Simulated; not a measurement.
# Band structure of AsP

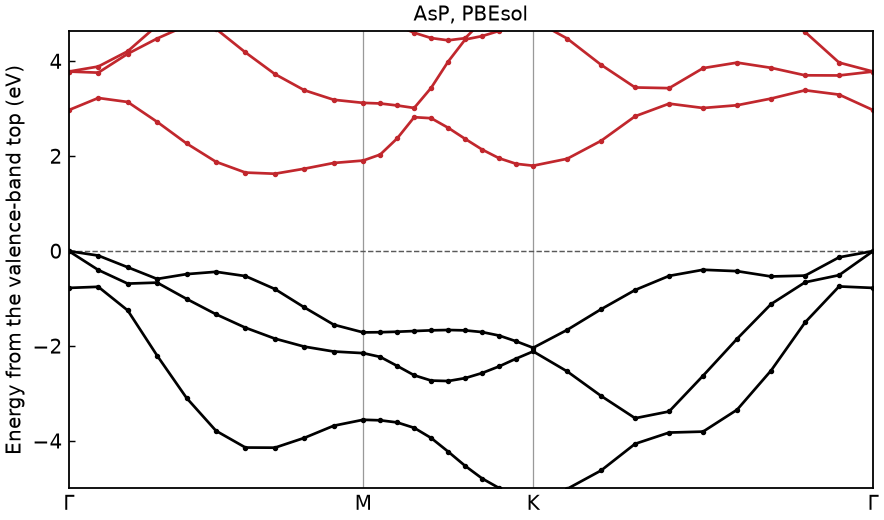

A single layer of AsP with a hexagonal cell, 1.3 Å from its lowest to its highest nuclei, a = 3.381 Å in the plane. The plot shows bands computed with PBEsol (a plane-wave cutoff of 420 eV and 6 × 6 × 1 k-points). Dots are the computed points. Zero is the top of the valence band.

On the lines shown, the highest filled state is at Γ, the lowest empty one between M and Γ (about 30 % of the way from M). That makes an indirect gap of 1.63 eV. Vertical transitions start at 2.18 eV, between M and Γ (about 40 % of the way from M). PBEsol as a rule gives too small a gap, so the measured one is probably larger. Spin–orbit coupling isn't included.

| point | highest filled (eV) | lowest empty (eV) | difference (eV) |
| --- | --- | --- | --- |
| Γ | 0.00 | 2.97 | 2.97 |
| M | −1.71 | 1.91 | 3.62 |
| K | −2.04 | 1.80 | 3.84 |

Measured cost: 2.8 s on 4 threads of Arm Neoverse V1, shared host (SCF and bands, PBEsol, AsP, 2 atoms, k-mesh 6×6×1, cutoff 420 eV).
